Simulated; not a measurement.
## Electronic structure of C$_{4}$F (slab) in real space

```
CELL_PARAMETERS angstrom
4.93144 0.00000 0.00000
-2.46572 4.27075 0.00000
0.00000 0.00000 18.00000
ATOMIC_POSITIONS crystal
C 0.16667 0.33333 0.22222
C 0.16667 0.83333 0.22222
C 0.66667 0.33333 0.22222
C 0.66667 0.83333 0.22222
C 0.33333 0.16667 0.22222
C 0.33333 0.66667 0.22222
C 0.83333 0.16667 0.22222
C 0.83333 0.66667 0.22222
F 0.34183 0.50000 0.42222
F 0.65817 0.50000 0.42222
```

Not relaxed (largest force 1.8 eV/Å).

The calculation used DFT PBE+D3(BJ), scalar-relativistic, plane waves, PAW.

In a PAW calculation such maps are meaningful between the atoms, not at the nuclei.

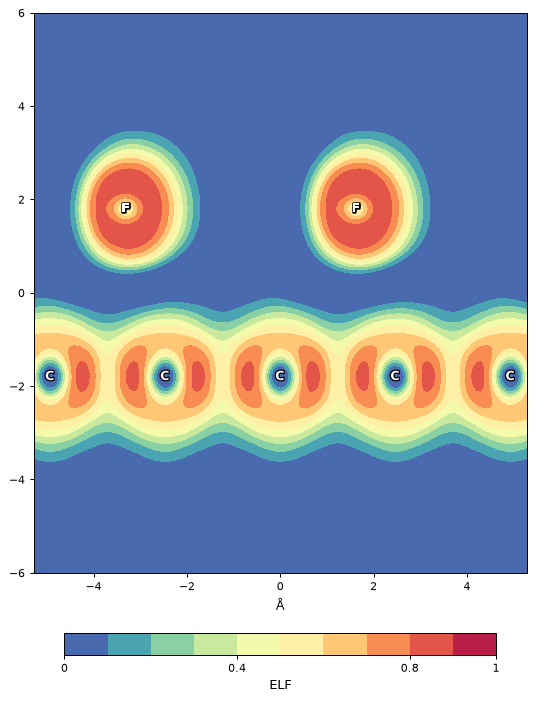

Figure 1. ELF on the (100) plane of the calculation cell, a cut from vacuum to vacuum.

> Describe what can be read from this map.

- Atoms in the plane: C and F.
- Atoms just off the plane (C, 0.7 Å away) can leave unmarked features too.
- The ELF also peaks beside F, away from the bonds: lone-pair regions.

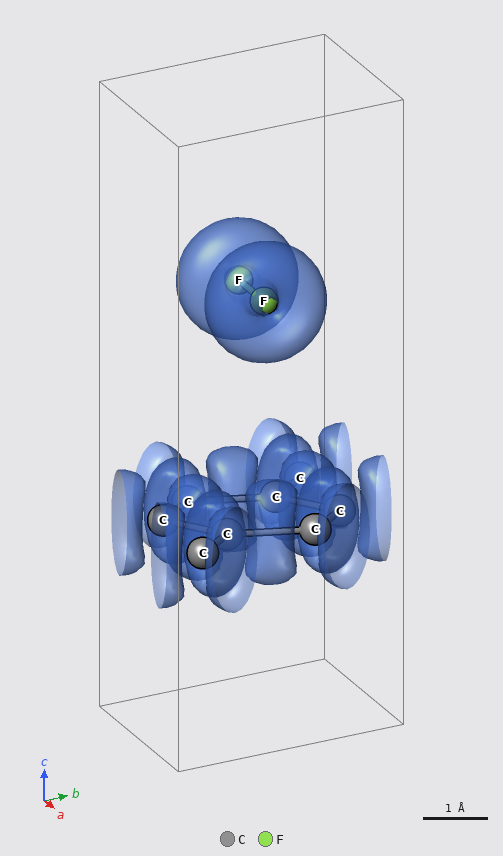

Figure 2. Isosurface of the electron localisation function at 0.7 (blue), seen slightly off an axis. Core shells and regions of very low density are left out. Sticks mark near contacts.

> Describe the localisation domains.

The surface consists of twelve regions between bonded C–C atoms and two regions wrapped around F (the valence shell of each), counted in one cell of 10 atoms. Counts are for one cell; the picture repeats the cell along the surface.


C–C (1.42 Å): the ELF peaks at about 0.95 between the atoms. F–F (1.56 Å): the ELF peaks at about 0.55 in the valence shell of F, 0.5 Å from its nucleus, and is about 0.50 at the midpoint.

> Does the calculation give a band gap?

It is gapless in this calculation (a metal or semimetal).

The PBE+D3(BJ) single point behind this (10 atoms in its input) took 28 s of wall time on one thread of Arm Neoverse V1, with a peak memory of 0.49 GiB. Launch command: `dft run input.yaml --threads 1 --pin off --max-ram 3072MiB --backend cpu --events-out ev --progress --plain --runs-dir out`. The host was shared, and the program was a development build.
